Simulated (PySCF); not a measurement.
# NMR shielding calculation of C$_{5}$H$_{10}$NPSi

The run: NMR shielding calculation of C$_{5}$H$_{10}$NPSi. Method and program: GIAO wB97X/def2-SVPD NMR shielding, non-relativistic, gas phase (PySCF 2.14.0).

The geometry comes from this level: GFN2-xTB. It belongs to a series of runs on one base structure; here: wB97X/def2-SVPD; damp 0.3. Figures and captions count atoms from 1; the log counts them from 0 in places.

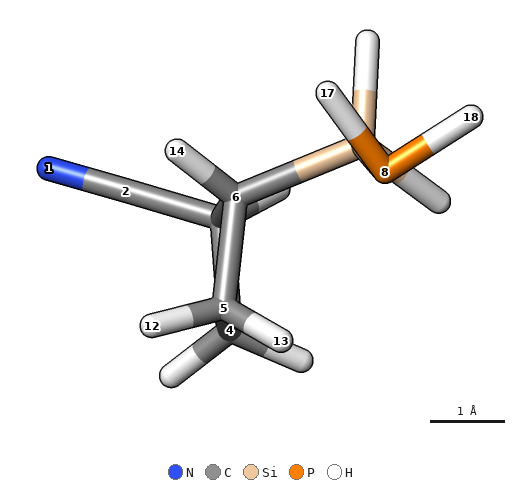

**Figure 1.** The input geometry (stick view, seen at a tilt; atoms are numbered from 1 in the order of the input).

Input
```
{"job": {"kind": "nmr", "xc": "wB97X", "basis": "def2-SVPD", "pop": false, "scf": {"damp": 0.3}}, "charge": 0, "multiplicity": 1}
N     -2.153043     3.094451     0.226233
C     -1.737132     2.081630    -0.106996
C     -1.197081     0.806832    -0.478870
C     -1.908653    -0.379257     0.205668
C     -0.720200    -0.534123     1.161479
C      0.091552     0.455332     0.305498
Si     1.440787    -0.353254    -0.763644
P      2.812742    -1.424822     0.640853
H     -1.124491     0.753205    -1.567398
H     -2.038339    -1.224607    -0.466829
H     -2.864430    -0.141302     0.669824
H     -0.930393    -0.162414     2.163388
H     -0.307221    -1.539786     1.242286
H      0.489313     1.301425     0.870309
H      0.832486    -1.373231    -1.628826
H      2.053420     0.673234    -1.617609
H      3.506751    -0.295880     1.038850
H      3.745172    -1.731113    -0.332534
```

The first line tells a small driver script what to run in PySCF; the rest is the geometry in Å.

Launch command:
```bash
OMP_NUM_THREADS=1 python <driver script> task.json out
```

The program's output
```
damping 0.30 in the first 6 cycles
final grid: 144608 points
cycle   1  E = -881.5880834630  dE =  1.228e+00  |g| = 5.201e-01  |ddm| = 6.368e+00
cycle   2  E = -881.6258939810  dE = -3.781e-02  |g| = 4.508e-01  |ddm| = 1.139e+00
cycle   3  E = -881.6444933101  dE = -1.860e-02  |g| = 3.401e-01  |ddm| = 9.855e-01
cycle   4  E = -881.6553247486  dE = -1.083e-02  |g| = 2.631e-01  |ddm| = 6.326e-01
cycle   5  E = -881.6615657024  dE = -6.241e-03  |g| = 1.969e-01  |ddm| = 5.202e-01
cycle   6  E = -881.6514927140  dE =  1.007e-02  |g| = 2.962e-01  |ddm| = 5.258e-01
cycle   7  E = -881.6294988549  dE =  2.199e-02  |g| = 4.436e-01  |ddm| = 7.905e-01
cycle   8  E = -881.6696160970  dE = -4.012e-02  |g| = 3.449e-03  |ddm| = 4.632e-01
cycle   9  E = -881.6696192495  dE = -3.153e-06  |g| = 9.530e-04  |ddm| = 1.548e-02
cycle  10  E = -881.6696195324  dE = -2.829e-07  |g| = 2.687e-04  |ddm| = 2.901e-03
cycle  11  E = -881.6696195610  dE = -2.859e-08  |g| = 7.847e-05  |ddm| = 1.086e-03
cycle  12  E = -881.6696195643  dE = -3.287e-09  |g| = 2.752e-05  |ddm| = 3.669e-04
cycle  13  E = -881.6696195647  dE = -4.086e-10  |g| = 6.383e-06  |ddm| = 1.247e-04
converged SCF energy = -881.6696195647

GIAO shielding tensors (ppm)
atom      isotropic    diamagn.    paramagn.     s11        s22        s33       span
  0 N        6.618     304.093    -297.474   -138.122   -124.651    282.628    420.751
  1 C       79.491     286.220    -206.729    -33.635    -23.876    295.985    329.621
  2 C      179.432     251.247     -71.815    170.945    178.353    188.998     18.052
  3 C      176.992     219.089     -42.097    161.630    175.568    193.777     32.147
  4 C      179.981     222.479     -42.497    168.289    176.066    195.589     27.300
  5 C      179.755     237.186     -57.431    162.745    178.421    198.098     35.352
  6 Si     446.893     886.340    -439.446    404.900    444.188    491.592     86.692
  7 P      685.810     961.586    -275.776    617.423    673.983    766.024    148.600
  8 H       29.444      34.328      -4.884     24.471     29.507     34.355      9.883
  9 H       29.492      27.934       1.558     26.127     27.438     34.913      8.786
 10 H       29.705      30.501      -0.795     26.070     27.208     35.838      9.768
 11 H       29.265      29.226       0.039     25.907     27.240     34.648      8.741
 12 H       29.921      32.284      -2.363     25.212     29.478     35.071      9.858
 13 H       30.023      37.212      -7.189     25.843     30.029     34.198      8.355
 14 H       27.543      33.332      -5.789     24.051     26.659     31.919      7.868
 15 H       27.108      32.496      -5.389     23.051     25.730     32.542      9.490
 16 H       31.095      30.310       0.784     25.402     28.520     39.363     13.961
 17 H       31.043      27.187       3.856     25.559     27.577     39.993     14.435
```

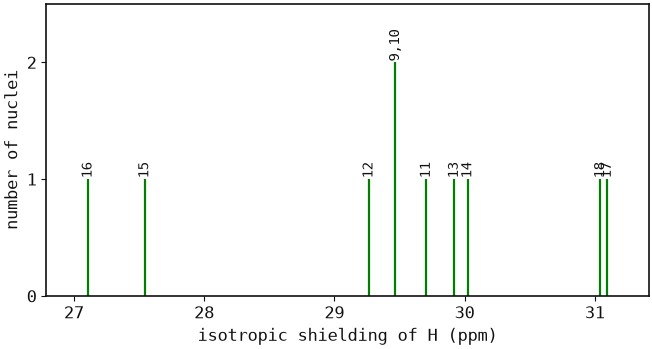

**Figure 2.** Isotropic shieldings of the hydrogen nuclei in this fixed geometry, labelled by atom number; shielding grows to the right, so chemical shift grows to the left. The least shielded is H16 (27.1 ppm), the most shielded H17 (31.1 ppm).

Summary

```csv
quantity,value
outcome,converged
total energy,−881.669620 hartree
HOMO,−10.06 eV
LUMO,1.75 eV
dipole moment,3.72 D
"isotropic shielding, N",6.6 ppm
"isotropic shielding, C",79.5 to 180.0 ppm
"isotropic shielding, Si",446.9 ppm
"isotropic shielding, P",685.8 ppm
"isotropic shielding, H",27.1 to 31.1 ppm
hardware,"1 CPU thread, shared host"
wall time,88 s
peak memory,1.2 GiB
```

Settings noted for this run: wB97X/def2-SVPD; damp 0.3.

Hardware: one thread of Intel Xeon Platinum 8488C. The machine was shared with other jobs.
